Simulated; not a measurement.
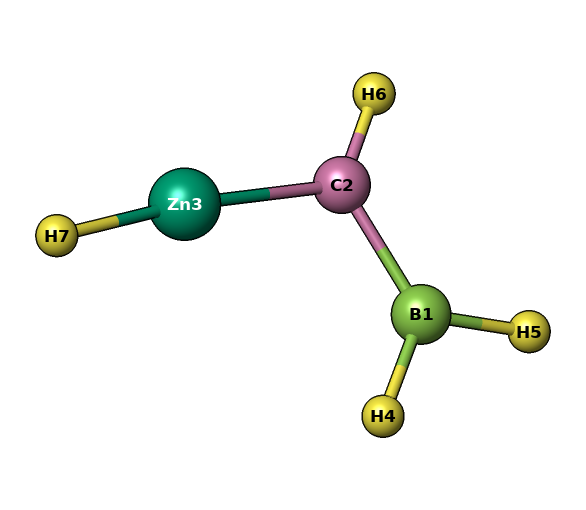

Numbered structure. Charge −1, singlet. The geometry was computed by an optimisation with PBE0-D4/def2-TZVPD. No frequency run is at hand to confirm it as a minimum.

Give the bond lengths.

```json
{"bond": "B1–C2", "length (Å)": "1.468"}
{"bond": "B1–H4", "length (Å)": "1.230"}
{"bond": "B1–H5", "length (Å)": "1.227"}
{"bond": "C2–Zn3", "length (Å)": "1.874"}
{"bond": "C2–H6", "length (Å)": "1.090"}
{"bond": "Zn3–H7", "length (Å)": "1.579"}
```

Run time: the PBE0-D4/def2-TZVPD relaxation behind this (7 atoms in its input) needed 58 s of wall time on 2 threads of Intel Xeon Platinum 8259CL. The host was shared with other jobs. The program was a development build.
